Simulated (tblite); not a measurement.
**CH2AlF3 (AlH2(CF3)) at IPEA1-xTB**

Aim: the vertical singlet–triplet gap of CH2AlF3 (AlH2(CF3)) at IPEA1-xTB, from 2 runs. Input form: an ASE script.

The calculation is run with tblite 0.8.0.

## Step 1: Starting point

CH2AlF3 has 7 atoms, charge 0, and is taken as a singlet. As SMILES, `[H][Al]([H])[C](F)(F)F`. The shape comes from GFN1-xTB, which is rough for such elements, and wasn't checked as a minimum.

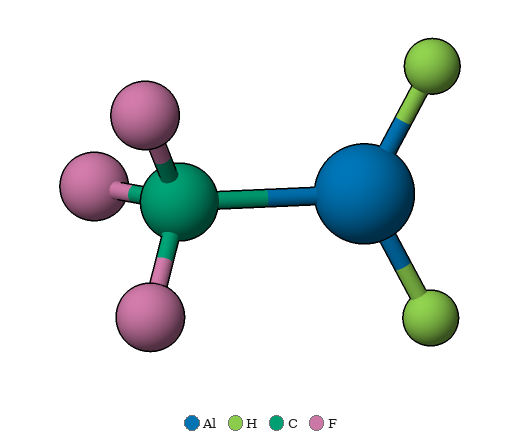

Viewed from a chosen angle; aluminium blue, hydrogen green, carbon teal, fluorine pink.

## Step 2: A single-point energy at IPEA1-xTB

The input, run.py:

```python
# IPEA1-xTB single point with ASE
import json
import numpy as np
from ase.io.zmatrix import parse_zmatrix
from tblite.ase import TBLite
from ase.units import Debye

atoms = parse_zmatrix("""
Al
H 1 1.534048
H 1 1.535222 2 124.64448
C 1 1.98747 2 117.3558 3 -175.84651
F 4 1.366886 1 109.59376 2 32.71922
F 4 1.356592 5 104.94729 1 130.02695
F 4 1.363974 6 105.0731 5 -110.10545
""")
start = atoms.get_positions()

atoms.calc = TBLite(method="IPEA1-xTB", spin_polarization=1.0, verbosity=0)
print(f"Energy: {atoms.get_potential_energy():.6f} eV")
print(f"Dipole: {np.linalg.norm(atoms.get_dipole_moment()) / Debye:.4f} D")
print("Charges:", np.round(atoms.get_charges(), 4))
json.dump(dict(energy=atoms.get_potential_energy(), forces=atoms.get_forces().tolist(), dipole=atoms.get_dipole_moment().tolist(), charges=atoms.get_charges().tolist(),
               symbols=atoms.get_chemical_symbols(), start=start.tolist(), final=atoms.positions.tolist()), open("results.json", "w"))
```

Run with:

```bash
python run.py
```

Standard output:

```text
Energy: -572.620429 eV
Dipole: 3.5896 D
Charges: [ 0.3775 -0.0776 -0.0778  0.2426 -0.1548 -0.1553 -0.1546]
```

It took 0.62 s on 1 thread of Arm Neoverse V1, shared host.

## Step 3: The triplet at the same level

The input, calc.py:

```python
import json
import numpy as np
from ase.io.zmatrix import parse_zmatrix
from tblite.ase import TBLite
from ase.units import kcal, mol as mol_
from ase.units import Debye

atoms = parse_zmatrix("""
Al
H 1 1.534048
H 1 1.535222 2 124.64448
C 1 1.98747 2 117.3558 3 -175.84651
F 4 1.366886 1 109.59376 2 32.71922
F 4 1.356592 5 104.94729 1 130.02695
F 4 1.363974 6 105.0731 5 -110.10545
""")
start = atoms.get_positions()

atoms.calc = TBLite(
    method="IPEA1-xTB",
    multiplicity=3,
    spin_polarization=1.0,
    verbosity=0,
)
print(f"Energy: {atoms.get_potential_energy() / (kcal / mol_):.6f} kcal/mol")
print(f"Dipole: {np.linalg.norm(atoms.get_dipole_moment()) / Debye:.4f} D")
print("Charges:", np.round(atoms.get_charges(), 4))
json.dump(dict(energy=atoms.get_potential_energy(), forces=atoms.get_forces().tolist(), dipole=atoms.get_dipole_moment().tolist(), charges=atoms.get_charges().tolist(),
               symbols=atoms.get_chemical_symbols(), start=start.tolist(), final=atoms.positions.tolist()), open("results.json", "w"))
```

Run with:

```bash
python calc.py
```

Standard output:

```text
Energy: -13085.958672 kcal/mol
Dipole: 3.3933 D
Charges: [ 0.3631 -0.0646 -0.0632  0.2497 -0.16   -0.1649 -0.16  ]
```

It took 0.62 s on 1 thread of Arm Neoverse V1, shared host.

## Step 4: Outcome

Level: IPEA1-xTB.

| quantity | value |
| --- | --- |
| singlet: total energy | -21.04341 Eh |
| singlet: dipole moment | 3.59 D |
| singlet: largest force on an atom | 1.249 eV/Å |
| triplet: total energy | -20.85380 Eh |
| triplet: dipole moment | 3.39 D |
| triplet: largest force on an atom | 6.461 eV/Å |
| vertical energy of the triplet above the singlet | 5.160 eV |

In words: At this shape the triplet lies 5.16 eV (119 kcal/mol) above the singlet. The largest force (singlet) is 1.25 eV/Å: the shape isn't a stationary point for this species at this level.
